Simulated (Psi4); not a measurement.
**Energy and gradient calculation of CH5FSi**

- system: CH5FSi
- method: HF/def2-TZVP, RHF (Psi4 1.11)

The geometry comes from this level: PBE0-D4/def2-TZVP.

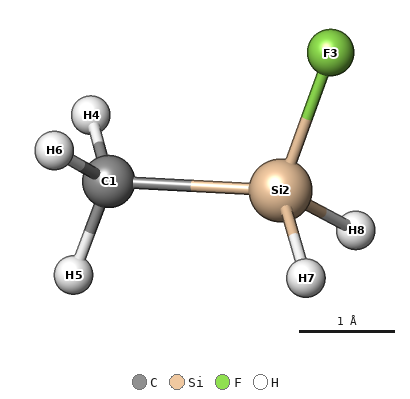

*The structure (ball-and-stick view, seen at a tilt; atoms are numbered from 1 in the order of the input).*

Bond lengths as drawn: C–H 1.09 Å, C–Si 1.85 Å, F–Si 1.60 Å and H–Si 1.48 Å.

### Results in brief

```tsv
quantity	value
outcome	converged
total energy	−429.297304 hartree
basis functions	129
largest force	0.802 eV/Å
HOMO	−12.63 eV
LUMO	3.38 eV
dipole moment	1.82 D
hardware	1 thread of Intel Xeon @ 2.50GHz (Skylake/Cascade Lake), 16 GiB of memory available, shared host
wall time	4.5 s
peak memory	0.26 GiB
```

### Input file (calc.py)
```python
import psi4

psi4.set_memory('1600 MB')
psi4.set_num_threads(1)
psi4.core.set_output_file('ch5fsi.out', False)

molecule = psi4.geometry("""
0 1
C     -0.521400     0.700300    -0.437000
Si     0.448400    -0.642000     0.395200
F      1.946500    -0.649600    -0.178800
H     -0.562400     0.542500    -1.517100
H     -1.546700     0.713200    -0.056500
H     -0.077200     1.680300    -0.248400
H      0.538700    -0.420800     1.860700
H     -0.133700    -1.981200     0.126000
symmetry c1
""")

psi4.set_options({
    'basis': 'def2-TZVP',
    'scf_type': 'df',
    'guess': 'sadno',
})

E, wfn = psi4.gradient("scf", molecule=molecule, return_wfn=True)
print('gradient / Eh bohr^-1')
print(E.np.round(6))
print(f'energy = {wfn.energy():.10f} Eh')
```

Launch command:
```bash
python calc.py
```

### Output
```
gradient() will perform analytic gradient computation.

   => Loading Basis Set <=

    Name: DEF2-TZVP
    Role: ORBITAL
    Keyword: BASIS

         ---------------------------------------------------------
                                   SCF
                              RHF Reference
                        1 Threads,   1525 MiB Core
         ---------------------------------------------------------

  ==> Geometry <==

    Molecular point group: c1
    Full point group: C1

    Geometry (in Angstrom), charge = 0, multiplicity = 1:

       Center              X                  Y                   Z               Mass
    ------------   -----------------  -----------------  -----------------  -----------------
         C           -1.169272530917     1.033986680762    -0.477327698947    12.000000000000
         SI          -0.199472530917    -0.308313319238     0.354872301053    27.976926534650
         F            1.298627469083    -0.315913319238    -0.219127698947    18.998403162730
         H           -1.210272530917     0.876186680762    -1.557427698947     1.007825032230
         H           -2.194572530917     1.046886680762    -0.096827698947     1.007825032230
         H           -0.725072530917     2.013986680762    -0.288727698947     1.007825032230
         H           -0.109172530917    -0.087113319238     1.820372301053     1.007825032230
         H           -0.781572530917    -1.647513319238     0.085672301053     1.007825032230

  Running in c1 symmetry.

  Rotational constants: A =      0.66577  B =      0.22349  C =      0.18395 [cm^-1]
  Rotational constants: A =  19959.29733  B =   6700.11118  C =   5514.68151 [MHz]
  Nuclear repulsion =  115.959115419017664

  Charge       = 0
  Multiplicity = 1
  Electrons    = 34
  Nalpha       = 17
  Nbeta        = 17

  ==> Algorithm <==

  SCF Algorithm Type is DF.
  DIIS enabled.
  MOM disabled.
  Fractional occupation disabled.
  Guess Type is SADNO.
  Energy threshold   = 1.00e-08
  Density threshold  = 1.00e-08
  Integral threshold = 1.00e-12

  ==> Primary Basis <==

  Basis Set: DEF2-TZVP
    Blend: DEF2-TZVP
    Number of shells: 55
    Number of basis functions: 129
    Number of Cartesian functions: 144
    Spherical Harmonics?: true
    Max angular momentum: 3

   => Loading Basis Set <=

    Name: (DEF2-TZVP AUX)
    Role: JKFIT
    Keyword: DF_BASIS_SCF

  ==> Integral Setup <==

  DFHelper Memory: AOs need 0.050 GiB; user supplied 1.118 GiB.
  SCF_SUBTYPE=INCORE selected. In-core MEM_DF algorithm will be used.
  Using in-core AOs.

  ==> MemDFJK: Density-Fitted J/K Matrices <==

    J tasked:                   Yes
    K tasked:                   Yes
    wK tasked:                   No
    Memory [MiB]:              1144
    Algorithm:                 Core
    Schwarz Cutoff:           1E-12
    Mask sparsity (%):       1.0696
    Fitting Condition:        1E-10

   => Auxiliary Basis Set <=

  Basis Set: (DEF2-TZVP AUX)
    Blend: DEF2-UNIVERSAL-JKFIT
    Number of shells: 118
    Number of basis functions: 370
    Number of Cartesian functions: 437
    Spherical Harmonics?: true
    Max angular momentum: 4

  Minimum eigenvalue in the overlap matrix is 1.2622331671E-03.
  Reciprocal condition number of the overlap matrix is 1.8063644881E-04.
    Using symmetric orthogonalization.

  ==> Pre-Iterations <==

   -------------------------------------------------------
    Irrep   Nso     Nmo     Nalpha   Nbeta   Ndocc  Nsocc
   -------------------------------------------------------
     A        129     129      17      17      17       0
   -------------------------------------------------------
    Total     129     129      17      17      17       0
   -------------------------------------------------------

  ==> Iterations <==

                           Total Energy        Delta E     RMS |[F,P]|

   @DF-RHF iter   1:  -428.19656541057702   -4.28197e+02   1.22850e-02 ADIIS/DIIS
   @DF-RHF iter   2:  -429.17013516780622   -9.73570e-01   4.02159e-03 ADIIS/DIIS
   @DF-RHF iter   3:  -429.28151335436866   -1.11378e-01   1.39274e-03 ADIIS/DIIS
   @DF-RHF iter   4:  -429.29623835718598   -1.47250e-02   2.98059e-04 ADIIS/DIIS
   @DF-RHF iter   5:  -429.29716120504833   -9.22848e-04   1.06307e-04 ADIIS/DIIS
   @DF-RHF iter   6:  -429.29729668721444   -1.35482e-04   2.19106e-05 DIIS
   @DF-RHF iter   7:  -429.29730378400478   -7.09679e-06   5.14137e-06 DIIS
   @DF-RHF iter   8:  -429.29730427299370   -4.88989e-07   9.59472e-07 DIIS
   @DF-RHF iter   9:  -429.29730429027035   -1.72766e-08   1.96242e-07 DIIS
   @DF-RHF iter  10:  -429.29730429099186   -7.21514e-10   4.31492e-08 DIIS
   @DF-RHF iter  11:  -429.29730429102796   -3.60956e-11   8.24614e-09 DIIS
  Energy and wave function converged.

  ==> Post-Iterations <==

    Orbital Energies [Eh]
    ---------------------

    Doubly Occupied:

       1A    -68.802363     2A    -26.275278     3A    -11.216144
       4A     -6.147906     5A     -4.255356     6A     -4.254313
       7A     -4.254102     8A     -1.575957     9A     -0.960972
      10A     -0.753023    11A     -0.660430    12A     -0.659960
      13A     -0.619017    14A     -0.571904    15A     -0.561825
      16A     -0.473489    17A     -0.464322

    Virtual:

      18A      0.124343    19A      0.133640    20A      0.184249
      21A      0.195161    22A      0.202002    23A      0.218980
      24A      0.222878    25A      0.286295    26A      0.307790
      27A      0.327947    28A      0.332571    29A      0.339892
      30A      0.403110    31A      0.430389    32A      0.432046
      33A      0.472579    34A      0.478752    35A      0.524670
      36A      0.560880    37A      0.629963    38A      0.634503
      39A      0.663433    40A      0.723573    41A      0.746735
      42A      0.790271    43A      0.850821    44A      0.872483
      45A      0.881028    46A      0.940994    47A      0.988319
      48A      1.064525    49A      1.109592    50A      1.162217
      51A      1.169662    52A      1.224645    53A      1.239569
      54A      1.246705    55A      1.250559    56A      1.275975
      57A      1.322041    58A      1.406066    59A      1.417630
      60A      1.466130    61A      1.532152    62A      1.553124
      63A      1.613173    64A      1.614613    65A      1.723424
      66A      1.747296    67A      1.792143    68A      1.846492
      69A      1.859672    70A      1.881731    71A      2.122192
      72A      2.124840    73A      2.148051    74A      2.202185
      75A      2.211207    76A      2.274522    77A      2.288959
      78A      2.331979    79A      2.434368    80A      2.451062
      81A      2.544690    82A      2.615001    83A      2.640958
      84A      2.656558    85A      2.689454    86A      2.752098
      87A      2.764606    88A      2.861162    89A      2.861960
      90A      2.875046    91A      2.916812    92A      2.985423
      93A      3.043352    94A      3.157194    95A      3.172251
      96A      3.456502    97A      3.460905    98A      3.623737
      99A      3.648181   100A      3.664824   101A      3.668083
     102A      3.802515   103A      3.830946   104A      3.895646
     105A      3.906773   106A      3.915335   107A      4.182842
     108A      4.508167   109A      4.598634   110A      4.605373
     111A      4.739588   112A      6.716827   113A      6.830117
     114A      6.973771   115A      7.410983   116A      7.412015
     117A      7.427906   118A      7.433154   119A      7.465008
     120A      7.491939   121A      7.715541   122A      8.953263
     123A      8.961433   124A      9.199461   125A      9.225042
     126A      9.384112   127A     11.972452   128A     23.265441
     129A     58.744274

    Final Occupation by Irrep:
              A
    DOCC [    17 ]
    NA   [    17 ]
    NB   [    17 ]

  @DF-RHF Final Energy:  -429.29730429102796

   => Energetics <=

    Nuclear Repulsion Energy =            115.9591154190176638
    One-Electron Energy =                -825.5001124577238443
    Two-Electron Energy =                 280.2436927476782671
    Total Energy =                       -429.2973042910279560

Computation Completed

Properties will be evaluated at   0.000000,   0.000000,   0.000000 [a0]

Properties computed using the SCF density matrix

 Multipole Moments:

 ------------------------------------------------------------------------------------
     Multipole            Electronic (a.u.)      Nuclear  (a.u.)        Total (a.u.)
 ------------------------------------------------------------------------------------

 L = 1.  Multiply by 2.5417464519 to convert [e a0] to [Debye]
 Dipole X            :          5.2600335           -5.9361325           -0.6760990
 Dipole Y            :         -2.1210989            2.3560107            0.2349118
 Dipole Z            :         -0.1288315            0.1798230            0.0509916
 Magnitude           :                                                    0.7175608

 ------------------------------------------------------------------------------------

	total time  =          2 seconds =       0.03 minutes

         ------------------------------------------------------------
                                   SCF GRAD
         ------------------------------------------------------------

  ==> Geometry <==

    Molecular point group: c1
    Full point group: C1

    Geometry (in Angstrom), charge = 0, multiplicity = 1:

       Center              X                  Y                   Z               Mass
    ------------   -----------------  -----------------  -----------------  -----------------
         C           -1.169272530917     1.033986680762    -0.477327698947    12.000000000000
         SI          -0.199472530917    -0.308313319238     0.354872301053    27.976926534650
         F            1.298627469083    -0.315913319238    -0.219127698947    18.998403162730
         H           -1.210272530917     0.876186680762    -1.557427698947     1.007825032230
         H           -2.194572530917     1.046886680762    -0.096827698947     1.007825032230
         H           -0.725072530917     2.013986680762    -0.288727698947     1.007825032230
         H           -0.109172530917    -0.087113319238     1.820372301053     1.007825032230
         H           -0.781572530917    -1.647513319238     0.085672301053     1.007825032230

  Nuclear repulsion =  115.959115419017664

  ==> Basis Set <==

  Basis Set: DEF2-TZVP
    Blend: DEF2-TZVP
    Number of shells: 55
    Number of basis functions: 129
    Number of Cartesian functions: 144
    Spherical Harmonics?: true
    Max angular momentum: 3

  ==> DFJKGrad: Density-Fitted SCF Gradients <==

    Gradient:                    1
    J tasked:                  Yes
    K tasked:                  Yes
    wK tasked:                  No
    Integrals threads:           1
    Memory [MiB]:             1144
    Schwarz Cutoff:          1E-12
    Fitting Condition:       1E-10

   => Auxiliary Basis Set <=

  Basis Set: (DEF2-TZVP AUX)
    Blend: DEF2-UNIVERSAL-JKFIT
    Number of shells: 118
    Number of basis functions: 370
    Number of Cartesian functions: 437
    Spherical Harmonics?: true
    Max angular momentum: 4

  -Total Gradient:
     Atom            X                  Y                   Z
    ------   -----------------  -----------------  -----------------
       1        0.003355323483    -0.005089117024     0.003233140440
       2       -0.013396568385     0.005343823356     0.000418651381
       3        0.014582799811    -0.000177863349    -0.005514069093
       4       -0.000069121059    -0.001076748224    -0.004970385698
       5       -0.004628726819    -0.000133925254     0.001880036756
       6        0.002271670985     0.004441024975     0.001157243564
       7        0.000007361408     0.000807179129     0.004641270468
       8       -0.002122739423    -0.004114373610    -0.000845887818

	total time  =          1 seconds =       0.02 minutes
```

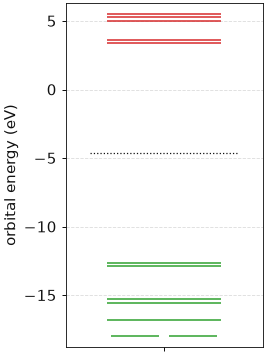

*Orbital energies near the frontier; the dotted line parts filled from empty levels, and levels within 0.02 eV of each other stand side by side.*

Highest filled −12.63 eV, lowest empty 3.38 eV, 16.01 eV apart.
